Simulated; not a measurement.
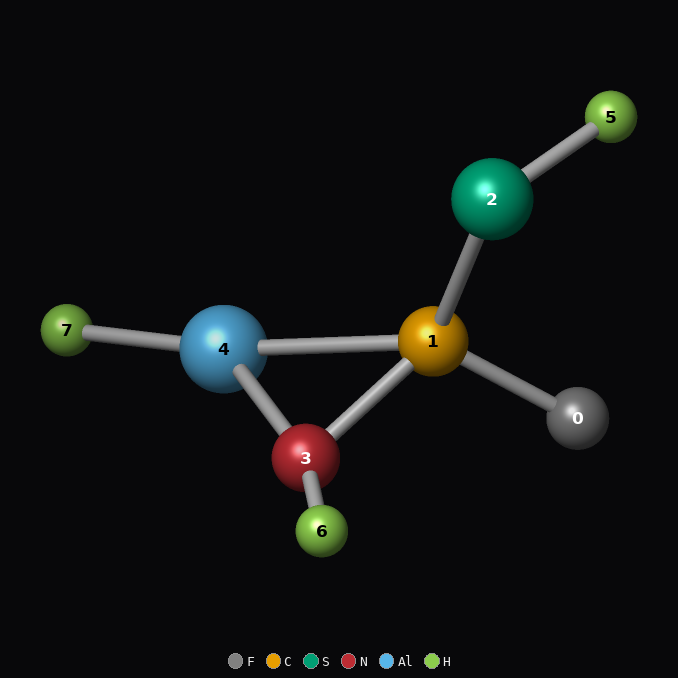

Starting geometry of the run. Atoms are numbered from 0, in the order of the input.

The calculation was set up as follows.

```yaml
crystal:
  periodic: [false, false, false]
  atoms:
    - {symbol: F, position_ang: [-1.104719, 0.864431, 1.054134]}
    - {symbol: C, position_ang: [-0.092107, 0.238393, 0.333748]}
    - {symbol: S, position_ang: [1.476561, 1.017065, 0.769566]}
    - {symbol: N, position_ang: [-0.325463, 0.220562, -1.081886]}
    - {symbol: Al, position_ang: [-0.361610, -1.443929, -0.564186]}
    - {symbol: H, position_ang: [1.342586, 0.898403, 2.100125]}
    - {symbol: H, position_ang: [-0.294223, 1.073925, -1.622927]}
    - {symbol: H, position_ang: [-0.548725, -2.925850, -1.044374]}
basis:
  gaussian: {orbitals: "6-31G*"}
magnetization: {spin_polarized: true, initial_magnetization: 0}
hamiltonian: {xc: {name: PBE}, dispersion: d3bj}
md: {timestep: 0.5 fs, n_steps: 30, ensemble: nve, temperature: 1000, initial_velocities: maxwell_boltzmann, seed: 555}
```

It was started with:

```sh
dft run in.yaml --threads 2 --pin off --events-out ev --progress --plain --max-ram 4352MiB
```

Output (its end):

```
mean field -22708.02988092 eV, -834.5047060685 hartree, gradient 3.3e-5 eV, S^2 0.000000; 1 other end points of the search recorded, 0 dependent functions left out
the calculation of the forces begins
reference -22708.02992380 eV, -834.5047076441 hartree; 27, 27 occupied and 62, 62 virtual orbitals, 1017 factors
md step    30: t =    15.00 fs  T =   363.6 K  F+E_penalty+E_count = -22708.20439816 eV  E_kin = 0.281992 eV  conserved = -22707.92240612 eV  (34 SCF iters)
Total energy: -22708.20444104 eV, -834.5111210344 hartree
Atom 0 at    -1.174951     0.873212     1.126761 Å, force     1.409770    -0.984340    -1.257355 eV/Å
Atom 1 at    -0.085537     0.184358     0.389990 Å, force    -0.679184     1.446079    -0.576091 eV/Å
Atom 2 at     1.498845     1.024079     0.757167 Å, force    -0.537251    -0.093606     1.394378 eV/Å
Atom 3 at    -0.217406     0.206784    -1.205220 Å, force    -0.850813     1.012292     1.599406 eV/Å
Atom 4 at    -0.387123    -1.429945    -0.576918 Å, force     0.039738     0.202652     0.332841 eV/Å
Atom 5 at     1.353260     0.976155     2.171533 Å, force     0.207030     0.051230    -1.225988 eV/Å
Atom 6 at    -0.652756     1.077313    -1.576563 Å, force     0.556320    -0.583604     0.050538 eV/Å
Atom 7 at    -0.482810    -2.934557    -0.752185 Å, force    -0.145610    -1.050703    -0.317728 eV/Å
Dipole moment:    -0.204368    -0.428159    -0.182733 e Å
```

The run converged.

Time and hardware: the calculation behind this (8 atoms in its input) needed 94 s of wall time on 2 threads of Arm Neoverse V1. The host was shared, and the program was a development build.
